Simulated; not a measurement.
# GeH4S2: geometry optimisation

Aim: relax GeH4S2 at this level.

The runs use an electronic-structure code; RKS PBE-D4/def2-SVP.

### Step 1. Where the work starts

SMILES `S[S][GeH3]`, 7 atoms, charge 0, spin multiplicity 1.

Atoms are counted from 1 here; the program's logs count them from 0.

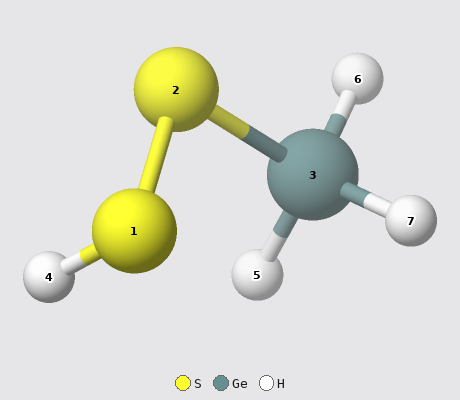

The starting geometry (sulfur yellow, germanium teal, hydrogen white); atoms are numbered from 1 in the order of the file.

Coordinates:

```xyz
7
GeH4S2
S    -1.1389   -1.9732    0.0182
S    -1.4445    0.0460    0.5423
Ge    0.6620    0.8106    0.2368
H    -1.3936   -1.8577   -1.3218
H     1.0525    0.6544   -1.2562
H     0.6260    2.3089    0.6438
H     1.6364    0.0110    1.1368
```

### Step 2. Relaxation

input.yaml

```yaml
crystal:
  periodic: [false, false, false]
  atoms:
    - { symbol: S, position_ang: [-1.138888, -1.973226, 0.018194] }
    - { symbol: S, position_ang: [-1.444514, 0.046014, 0.542326] }
    - { symbol: Ge, position_ang: [0.662005, 0.810558, 0.23683] }
    - { symbol: H, position_ang: [-1.393573, -1.857722, -1.32177] }
    - { symbol: H, position_ang: [1.052527, 0.654435, -1.256221] }
    - { symbol: H, position_ang: [0.626041, 2.30892, 0.643796] }
    - { symbol: H, position_ang: [1.636401, 0.011021, 1.136845] }
basis:
  gaussian: { orbitals: def2-SVP }
hamiltonian:
  xc: pbe
  dispersion: d4
output:
  forces: true
relax:
  f_tol: 0.003
  max_steps: 120
```

Command:

```
$ dft run input.yaml --threads 1 --pin off --max-ram 2560MiB --backend cpu --events-out ev --progress --plain --runs-dir out
```

Standard output:

```text
Warning: RAYON_NUM_THREADS=1 ignored (pool sized by the plan → 1); use --threads N
The last accepted step is kept in <dir> (removed where the run ends without a failure and the disk answers)
Engine: dft, aarch64-unknown-linux-gnu
Functional definition: PBE
  parameter kappa = 0.804
  parameter beta = 0.06672455060314922
  exchange = pbe_x(kappa = kappa, mu = beta*pi^2/3)
  correlation = pbe_c(beta = beta)
993 factors; their error is unknown
mean field evaluation 1: about -78221.6323 eV, gradient 2.2e1 eV
mean field evaluation 2: about -78221.9289 eV, gradient 2.3e1 eV
mean field evaluation 4: about -78222.4622 eV, gradient 9.0e-1 eV
mean field evaluation 8: about -78222.3973 eV, gradient 6.0e-2 eV
mean field evaluation 16: about -78222.3973 eV, gradient 1.7e-5 eV
mean field -78222.39734590 eV, -2874.6200814167 hartree, gradient 1.7e-5 eV, S^2 0.000000; 0 other end points of the search recorded, 0 dependent functions left out
the calculation of the forces begins
reference -78222.39737725 eV, -2874.6200825688 hartree; 34, 34 occupied and 54, 54 virtual orbitals, 993 factors
relax step   1: F+E_penalty+E_count = -78222.57243499 eV  Δ(F+E_penalty+E_count) = +0.000e0 eV  max|allowed force component| = 1.096e-2 eV/Å  Δτ_max = 0.0000 Å  (25 SCF iters, accepted)
these checks for a lower state are left out or cut short: starts, cluster_reference, orbital_swaps, neighbouring_geometries, increment
993 factors; their error is unknown
mean field -78222.39737956 eV, -2874.6200826535 hartree, gradient 3.8e-5 eV, S^2 0.000000; 0 other end points of the search recorded, 0 dependent functions left out
the calculation of the forces begins
reference -78222.39741091 eV, -2874.6200838057 hartree; 34, 34 occupied and 54, 54 virtual orbitals, 993 factors
relax step   2: F+E_penalty+E_count = -78222.57245259 eV  Δ(F+E_penalty+E_count) = -1.760e-5 eV  max|allowed force component| = 7.367e-3 eV/Å  Δτ_max = 0.0029 Å  (18 SCF iters, accepted)
these checks for a lower state are left out or cut short: starts, cluster_reference, orbital_swaps, neighbouring_geometries, increment
993 factors; their error is unknown
mean field -78222.39736426 eV, -2874.6200820913 hartree, gradient 3.2e-5 eV, S^2 0.000000; 0 other end points of the search recorded, 0 dependent functions left out
the calculation of the forces begins
reference -78222.39739561 eV, -2874.6200832433 hartree; 34, 34 occupied and 54, 54 virtual orbitals, 993 factors
relax step   3: F+E_penalty+E_count = -78222.57246135 eV  Δ(F+E_penalty+E_count) = -8.760e-6 eV  max|allowed force component| = 2.483e-3 eV/Å  Δτ_max = 0.0015 Å  (18 SCF iters, accepted)
993 factors; their error is unknown
mean field evaluation 32: about -78222.4659 eV, gradient 2.5e-1 eV
mean field -78222.39736426 eV, -2874.6200820913 hartree, gradient 3.2e-5 eV, S^2 0.000000; 1 other end points of the search recorded, 0 dependent functions left out
the calculation of the forces begins
reference -78222.39739561 eV, -2874.6200832433 hartree; 34, 34 occupied and 54, 54 virtual orbitals, 993 factors
Total energy: -78222.57249270 eV, -2874.6265179427 hartree
Atom 0 at    -1.138662    -1.973440     0.017815 Å, force     0.000900     0.000183     0.000180 eV/Å
Atom 1 at    -1.444996     0.045665     0.542968 Å, force    -0.000920     0.001011     0.002483 eV/Å
Atom 2 at     0.661977     0.810991     0.237967 Å, force    -0.000220    -0.000842    -0.001422 eV/Å
Atom 3 at    -1.391710    -1.856918    -1.322733 Å, force     0.000574     0.000046    -0.001695 eV/Å
Atom 4 at     1.049463     0.653275    -1.255345 Å, force    -0.000071    -0.000850    -0.000095 eV/Å
Atom 5 at     0.627973     2.309831     0.642229 Å, force     0.000208     0.000190     0.000035 eV/Å
Atom 6 at     1.635955     0.010597     1.137099 Å, force    -0.000472     0.000262     0.000514 eV/Å
Dipole moment:     0.199940     0.073204    -0.232139 e Å
```

Run time: 7.6 s. Hardware: 1 thread of Arm Neoverse V2, shared host; peak memory 0.12 GiB.

Step by step:

```tsv
step	energy from step 1 (eV)	largest force component (eV/Å)
1	0.0000	0.0110
2	0.0000	0.0074
3	0.0000	0.0025
```

Bond lengths before and after, largest changes first:

```tsv
bond	before (Å)	after (Å)	change (Å)
S2–Ge3	2.262	2.262	+0.001
S1–H4	1.369	1.369	+0.000
Ge3–H5	1.551	1.551	-0.000
Ge3–H7	1.549	1.548	-0.000
Ge3–H6	1.553	1.553	-0.000
S1–S2	2.108	2.109	+0.000
```

### Step 3. Outcome

| quantity | value |
| --- | --- |
| energy gained | 0.0000 eV |
| root mean square move | 0.002 Å |
| dipole moment | 1.51 D |

What this shows: Bond lengths: S1–S2 2.109 Å, S1–H4 1.369 Å, S2–Ge3 2.262 Å, Ge3–H5 1.551 Å, Ge3–H6 1.553 Å, Ge3–H7 1.548 Å. Angles: S2–S1–H4 97.8°, S1–S2–Ge3 98.9°, S2–Ge3–H5 109.2°, S2–Ge3–H6 105.7°, S2–Ge3–H7 109.4°, H5–Ge3–H6 110.8°, H5–Ge3–H7 110.5°, H6–Ge3–H7 111.2°. No frequencies were computed here.
